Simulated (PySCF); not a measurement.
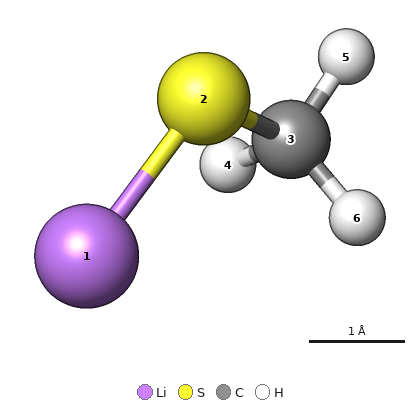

*The structure (ball-and-stick view, seen at a tilt; atoms are numbered from 1 in the order of the input). Sticks mark near contacts.*

## Run report: CH$_{3}$LiS, excited-state calculation

The run: excited-state calculation of CH$_{3}$LiS. Method and program: ADC(3)/4-31G, RHF (PySCF 2.14.0).

The geometry comes from this level: PBE0-D4/def2-TZVP.

## The program's output
```
PySCF version 2.14.0

[INPUT] num. atoms = 6
[INPUT] num. electrons = 28
[INPUT] charge = 0
[INPUT] spin (= nelec alpha-beta = 2S) = 0
[INPUT] symmetry False subgroup None
[INPUT] Mole.unit = angstrom
[INPUT] Symbol           X                Y                Z      unit          X                Y                Z       unit  Magmom
[INPUT]  1 Li    -0.494400000000  -2.350700000000   1.017300000000 AA   -0.934280595985  -4.442179201015   1.922418386520 Bohr   0.0
[INPUT]  2 S     -1.086700000000  -0.738300000000  -0.248500000000 AA   -2.053565379565  -1.395184797766  -0.469596941954 Bohr   0.0
[INPUT]  3 C      0.207600000000   0.544000000000  -0.201600000000 AA    0.392307143460   1.028011011763  -0.380968786712 Bohr   0.0
[INPUT]  4 H      1.180800000000   0.155200000000  -0.507000000000 AA    2.231388607886   0.293285494532  -0.958091145154 Bohr   0.0
[INPUT]  5 H     -0.067000000000   1.338000000000  -0.897700000000 AA   -0.126611650346   2.528453554668  -1.696407142022 Bohr   0.0
[INPUT]  6 H      0.301800000000   0.987700000000   0.791300000000 AA    0.570319344394   1.866482493233   1.495340282368 Bohr   0.0

nuclear repulsion = 64.1131714688151
number of shells = 23
number of NR pGTOs = 85
number of NR cGTOs = 37
basis = 4-31g
ecp = {}

******** <class 'pyscf.scf.hf.RHF'> ********
method = RHF
initial guess = minao
damping factor = 0
level_shift factor = 0
DIIS = <class 'pyscf.scf.diis.CDIIS'>
diis_start_cycle = 1
diis_space = 8
diis_damp = 0
SCF conv_tol = 1e-09
SCF conv_tol_grad = None
SCF max_cycles = 50
direct_scf = True
direct_scf_tol = 1e-13
Set gradient conv threshold to 3.16228e-05
Initial guess from minao.
init E= -444.048807451927
  HOMO = -0.286197338670861  LUMO = -0.0367125533130181  gap/eV = 6.78883
cycle= 1 E= -444.056845162268  delta_E= -0.00804  |g|= 0.318  |ddm|= 1.99
  HOMO = -0.226439648085577  LUMO = 0.0004456280716163  gap/eV = 6.17386
cycle= 2 E= -444.091423195164  delta_E= -0.0346  |g|= 0.147  |ddm|= 0.68
  HOMO = -0.276616425029479  LUMO = 0.00281642604897092  gap/eV = 7.60376
cycle= 3 E= -444.097116751849  delta_E= -0.00569  |g|= 0.0184  |ddm|= 0.157
  HOMO = -0.281091631539107  LUMO = 0.00400544014236015  gap/eV = 7.75789
cycle= 4 E= -444.09738595598  delta_E= -0.000269  |g|= 0.00651  |ddm|= 0.0486
  HOMO = -0.279573473547466  LUMO = 0.00391683787079211  gap/eV = 7.71416
cycle= 5 E= -444.097418989711  delta_E= -3.3e-05  |g|= 0.00217  |ddm|= 0.014
  HOMO = -0.279641614269766  LUMO = 0.00383525526589756  gap/eV = 7.71380
cycle= 6 E= -444.097427064564  delta_E= -8.07e-06  |g|= 0.000687  |ddm|= 0.00818
  HOMO = -0.279576261746644  LUMO = 0.00375944688569718  gap/eV = 7.70996
cycle= 7 E= -444.097428097427  delta_E= -1.03e-06  |g|= 0.000144  |ddm|= 0.00339
  HOMO = -0.279543521150645  LUMO = 0.0037516065788159  gap/eV = 7.70885
cycle= 8 E= -444.097428136728  delta_E= -3.93e-08  |g|= 2.25e-05  |ddm|= 0.000766
  HOMO = -0.2795384843916  LUMO = 0.00375100374875093  gap/eV = 7.70870
cycle= 9 E= -444.09742813749  delta_E= -7.61e-10  |g|= 3.23e-06  |ddm|= 0.00012
  HOMO = -0.279538466066261  LUMO = 0.00375128602355357  gap/eV = 7.70871
Extra cycle  E= -444.097428137499  delta_E= -9.89e-12  |g|= 1.38e-06  |ddm|= 7.6e-06
converged SCF energy = -444.097428137499

******** <class 'pyscf.adc.radc.RADC'> ********
******** ADC Orbital Information ********
Number of Frozen Occupied Orbitals: 0
Number of Frozen Virtual Orbitals: 0
Number of Active Occupied Orbitals: 14
Number of Active Virtual Orbitals: 23
*****************************************
Reference correlation energy (doubles): -0.17474994
MP3 correlation energy of reference state (a.u.) = -0.17474994

******** <class 'pyscf.adc.radc_ee.RADCEE'> ********
max_space = 12
max_cycle = 50
conv_tol = 1e-08

*************************************************************
        ADC calculation summary (singlet states only)
*************************************************************
adc(3) root 0  |  Energy (Eh) =   0.1045895775  |  Energy (eV) =   2.84602737  |  Osc. strength = 0.03062373  |  conv = True
adc(3) root 1  |  Energy (Eh) =   0.1261574118  |  Energy (eV) =   3.43291803  |  Osc. strength = 0.04656066  |  conv = True
adc(3) root 2  |  Energy (Eh) =   0.1497483765  |  Energy (eV) =   4.07486088  |  Osc. strength = 0.00001810  |  conv = True
root  energy (eV)  strength
  1     2.8460    0.03062
  2     3.4329    0.04656
  3     4.0749    0.00002
```

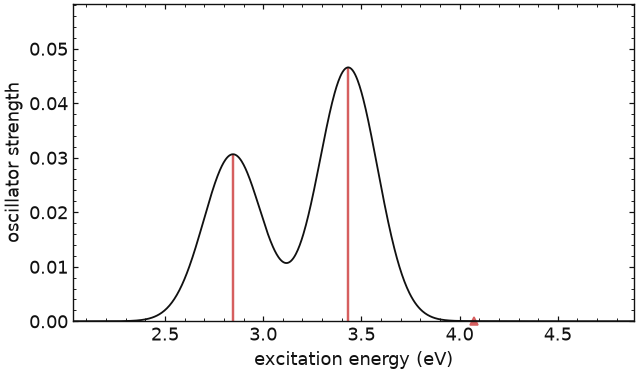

*Computed excitations as sticks (degenerate states added up, dark ones marked on the axis), with a Gaussian envelope of 0.35 eV full width at half maximum, scaled to the tallest.*

Of the 3 states the lowest lies at 2.85 eV (f = 0.031); the strongest line is at 3.43 eV, or 361 nm (f = 0.047).

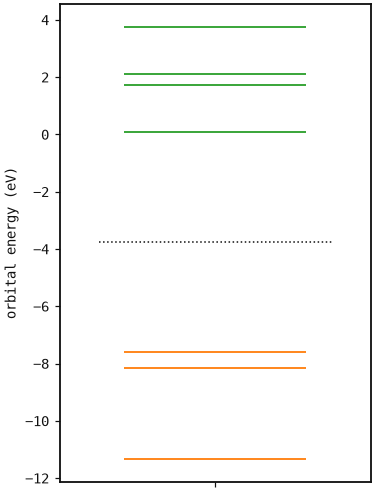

*Orbital energies near the frontier (SCF reference); the dotted line parts filled from empty levels, and levels within 0.02 eV of each other stand side by side.*

Highest filled −7.61 eV, lowest empty 0.10 eV, 7.71 eV apart.

This output came from the following input.

## Input (job.py)
```python
# [Li][S]C
from pyscf import gto, scf, adc

mol = gto.Mole()
mol.atom = '''
Li    -0.494400    -2.350700     1.017300
S     -1.086700    -0.738300    -0.248500
C      0.207600     0.544000    -0.201600
H      1.180800     0.155200    -0.507000
H     -0.067000     1.338000    -0.897700
H      0.301800     0.987700     0.791300
'''
mol.verbose = 4
mol.charge = 0
mol.basis = '4-31g'
mol.max_memory = 1860
mol.build()

hf = scf.RHF(mol)
hf.kernel()

myadc = adc.ADC(hf)
myadc.method = 'adc(3)'

myadc.method_type = 'ee'
e, vec, osc, x = myadc.kernel(nroots=3)

roots = e * 27.211386
print('root  energy (eV)  strength')
for i, (w, f) in enumerate(zip(roots, osc), 1):
    print('%3d %10.4f %10.5f' % (i, w, f))
```

Launch command:
```bash
OMP_NUM_THREADS=1 python job.py
```

## Key numbers

```tsv
quantity	value
outcome	converged
SCF energy	−444.097428 hartree
correlation energy	−0.174750 hartree
basis functions	37
HOMO of the SCF reference	−7.61 eV
LUMO of the SCF reference	0.10 eV
lowest excitation	2.85 eV
hardware	1 thread of Arm Neoverse N1, 16 GiB of memory available, shared host
wall time	45 s
peak memory	0.18 GiB
```
